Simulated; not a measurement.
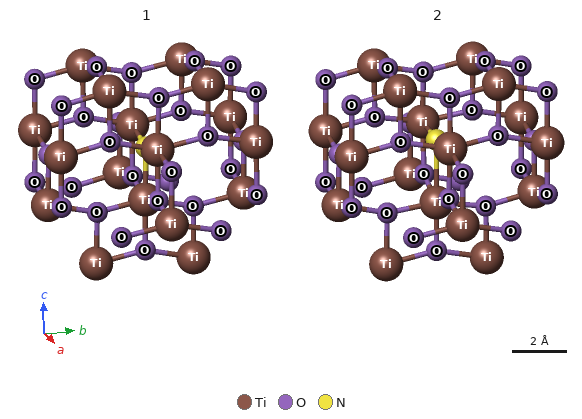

Two geometries of a defect cell of composition Ti₃₆O₇₁N (cell charge +1), drawn at one scale. One is the start of a relaxation, the other its converged end. The picture is a ball-and-stick view of the atoms within 5.0 Å of the atom that moves most (axes of the cell of the calculation (origin shifted)), seen slightly off an axis.

All numbers below come from an electronic-structure code, DFT, PBEsol, PAW, plane waves. (plane-wave cutoff 420 eV; k-point mesh 1 × 1 × 1; mesh shifted by (0.25, 0.25, 0.25); collinear spin; atoms relaxed in a fixed cell; force threshold 0.03 eV/Å; at most 80 steps)

Question: Which one is relaxed?

Answer: Structure 2 is the relaxed one. The atom that moves furthest is the N atom (0.28 Å along +c). By element the largest moves are N 0.28 Å, Ti 0.18 Å, O 0.12 Å. The cell stays as it was. Near-neighbour distances that change, for instance: N–Ti 2.023 → 2.417 Å, Ti–Ti 3.044 → 3.288 Å, N–Ti 1.895 → 2.016 Å, O–Ti 1.919 → 2.033 Å. Bond angles that change, for instance: Ti–N–Ti 156.5° → 169.3°, Ti–O–Ti 102.1° → 114.8°, O–Ti–O 153.9° → 141.9°. After 6 geometry steps the energy has fallen by 1.447 eV per cell of the calculation. The largest force component goes from 1.9 to 0.02 eV/Å. Cost: 9.5 s on 1 × NVIDIA GB200 with 8 threads of Arm Neoverse-V2, peak memory 2.2 GiB.

Limits of the set-up: the cell is charged, on a uniform background, and energies carry no finite-size correction.
